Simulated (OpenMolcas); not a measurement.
## Excited-state calculation, with input and output: SiH

The run: excited-state calculation of SiH, multiplicity 2. Method and program: CASPT2/6-31G** (OpenMolcas 26.06).

The geometry comes from this level: PBE0-D4/def2-TZVP.

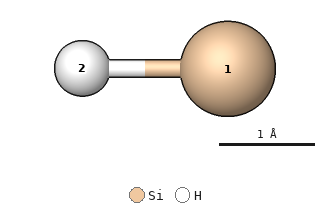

The structure (ball-and-stick view, seen on its broad side; atoms are numbered from 1 in the order of the input).

### Input
```
&GATEWAY
  COORD
  coord.xyz
  BASIS
  6-31G**
  GROUP
  NoSym

&SEWARD

&RASSCF
  FILEORB
  $CurrDir/step2.RasOrb
  SPIN
  2
  NACTEL
  4 0 0
  INACTIVE
  5
  RAS2
  5
  CIROOT
  2 2 1
  ORBLISTING
  Nothing

&CASPT2
  MULTISTATE
  all
```

### File coord.xyz
```
2

Si     0.000000     0.000000    -0.007580
H      0.000000     0.000000     1.524140
```

Launched with:
```bash
export MOLCAS_MEM=1860
pymolcas step19.inp > step19.log
```

### Log
```
--- Start Module: gateway ---

                                              &GATEWAY

                       available to each process: 1.9 GB of memory, 1 thread

++    Symmetry information:
      ---------------------

                    Character Table for C1

                             E
                    a        1  x, y, xy, Rz, z, xz, Ry, yz, Rx, I
--

++    Basis set information:
      ----------------------

      Basis set label: SI.6-31G**.........

      Electronic valence basis set:
      ------------------
      Associated Effective Charge  14.000000 au
      Associated Actual Charge     14.000000 au
      Nuclear Model: Point charge

      Shell  nPrim  nBasis  Cartesian Spherical Contaminant
         s      16       4        X
         p      10       3        X
         d       1       1        X

      Basis set label: H.6-31G**.........

      Electronic valence basis set:
      ------------------
      Associated Effective Charge   1.000000 au
      Associated Actual Charge      1.000000 au
      Nuclear Model: Point charge

      Shell  nPrim  nBasis  Cartesian Spherical Contaminant
         s       4       2        X
         p       1       1        X
--

++    Molecular structure info:
      -------------------------

                    ************************************************
                    **** Cartesian Coordinates / bohr, angstrom ****
                    ************************************************

     Center  Label                x              y              z                     x              y              z
        1      SI1              0.000000       0.000000      -0.014324              0.000000       0.000000      -0.007580
        2      H2               0.000000       0.000000       2.880207              0.000000       0.000000       1.524140
--

            Nuclear Potential Energy              4.83670707 au

--- Stop Module: gateway /rc=_RC_ALL_IS_WELL_ ---

--- Start Module: seward ---

                                              &SEWARD

                       available to each process: 1.9 GB of memory, 1 thread

               SEWARD will generate:
                  Multipole Moment integrals up to order  2
                  Kinetic Energy integrals
                  Nuclear Attraction integrals (point charge)
                  One-Electron Hamiltonian integrals
                  Velocity integrals
                  Orbital angular momentum around (  0.0000   0.0000   0.0863 )
                  Velocity quadrupole around (  0.0000   0.0000   0.0863 )
                  Two-Electron Repulsion integrals

                   Integrals are discarded if absolute value <: 1.00E-14
                   Integral cutoff threshold is set to       <: 1.00E-16

            Nuclear Potential Energy              4.83670707 au

      Basis set specifications :
      Symmetry species         a
      Basis functions           24

--- Stop Module: seward /rc=_RC_ALL_IS_WELL_ ---

--- Start Module: rasscf ---

                                              &RASSCF

                       available to each process: 1.9 GB of memory, 1 thread

 ******************** ERROR *********************
 ###############################################################################
 ###    ERROR: No such wave function.                                        ###
 ###############################################################################
 The following combined specifications are wrong.
 Nr of active electrons NACTEL=   4
 Nr of active orbitals     NAC=   5
 Spin degeneracy         ISPIN=   2
 There can be no such wave function.
 ************************************************
--- Stop Module: rasscf /rc=_RC_INPUT_ERROR_ ---

.####################.
.# User input error #.
.####################.

    Timing: Wall=0.70 User=0.48 System=0.22
```

### Outcome

| quantity | value |
| --- | --- |
| outcome | refused by the program |
| basis functions | 24 |
| hardware | 1 thread of Intel Xeon (Granite Rapids), 64 GiB of memory available, shared host |

Some settings of this run were drawn to be unusual or wrong (dnel set to -1 (from default)). The program refused the input.

Timing: the OpenMolcas run behind this (2 atoms in its input) lasted 0.86 s of wall time on one thread of Intel Xeon 6975P-C (Granite Rapids). The machine was shared with other jobs, which can slow a run.
